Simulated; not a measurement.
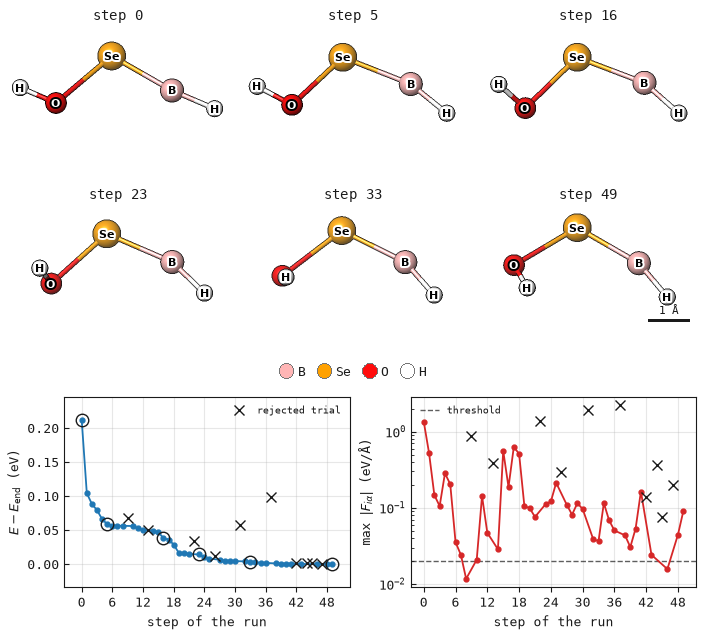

Frames of a relaxation of BH₂SeO (multiplicity 2), marked on the history of the run. Style: ball-and-stick. Shown at a tilt.

The run was meant to prepare an end point of a later path (hydrogen shift) calculation, from a guessed geometry; whether the relaxed structure still is that end point isn't judged here.

These are results of UKS r2SCAN-D4/def2-SVP, not measurements. Set-up: collinear spin; force threshold 0.02 eV/Å; at most 50 steps.

Describe the path.

Answer. The relaxation stopped without meeting its thresholds, so the last structure isn't shown to be converged. It used up its limit of 50 steps. The atom that moves furthest after the best rigid fit is an H atom (1.12 Å). By element the largest moves are H 1.12 Å, O 0.67 Å, Se 0.27 Å, B 0.19 Å. Among the contacts that change: O–Se 2.005 → 1.909 Å, B–Se 1.739 → 1.798 Å, B–H 1.145 → 1.193 Å, H–O 0.958 → 0.975 Å. Bond angles that change, for instance: Se–B–H 172.3° → 158.6°, B–Se–O 101.6° → 111.1°, Se–O–H 109.4° → 105.1°. Among other motions, groups turn about O–Se by about 160°. After 39 accepted moves (49 points after the start) the energy has fallen by 0.212 eV. Largest force component: 1.3 eV/Å at the start, 0.09 eV/Å at the end. The line search rejected the trial steps at points 9, 13, 22, 26, 31, 37, 42, 44 and more of the run, counted from 0. The forces were under the threshold at step 8 (counted from 0), but the run went on from there. From step 0 to 5: the B atom moves most (0.21 Å), energy −0.153 eV. From step 5 to 16: an H atom moves most (0.34 Å), energy −0.021 eV. From step 16 to 23: an H atom moves most (0.35 Å), energy −0.024 eV. From step 23 to 33: an H atom moves most (0.33 Å), energy −0.011 eV. From step 33 to 49: an H atom moves most (0.26 Å), energy −0.003 eV.

```
step  E − E(0), eV  largest force component, eV/Å      note
   0        0.0000                         1.3485          
   1       -0.1078                         0.5214          
   2       -0.1236                         0.1465          
   3       -0.1327                         0.1055          
   4       -0.1459                         0.2836          
   5       -0.1533                         0.2041          
   6       -0.1553                         0.0353          
   7       -0.1556                         0.0242          
   8       -0.1557                         0.0117          
   9       -0.1449                         0.8755  rejected
  10       -0.1559                         0.0208          
  12       -0.1618                         0.0470          
  14       -0.1627                         0.0285          
  16       -0.1739                         0.1873          
  18       -0.1832                         0.5112          
  20       -0.1958                         0.0989          
  22       -0.1773                         1.3681  rejected
  24       -0.2017                         0.1211          
  26       -0.1997                         0.2930  rejected
  28       -0.2069                         0.0813          
  31       -0.1538                         1.8953  rejected
  33       -0.2091                         0.0366          
  35       -0.2101                         0.0683          
  37       -0.1139                         2.2075  rejected
  39       -0.2111                         0.0305          
  41       -0.2112                         0.1636          
  43       -0.2117                         0.0241          
  45       -0.2107                         0.0753  rejected
  47       -0.2118                         0.1972  rejected
  49       -0.2122                         0.0897
```

Cost: the r2SCAN-D4/def2-SVP relaxation behind this (5 atoms in its input) lasted 51 s of wall time on 2 threads of AMD EPYC 9R45 (Zen 5), with a peak memory of 0.21 GiB. Command: `dft run input.yaml --threads 2 --pin off --max-ram 3072MiB --backend cpu --events-out ev --progress --plain --runs-dir out`. The host was shared with other jobs. The program was a development build.
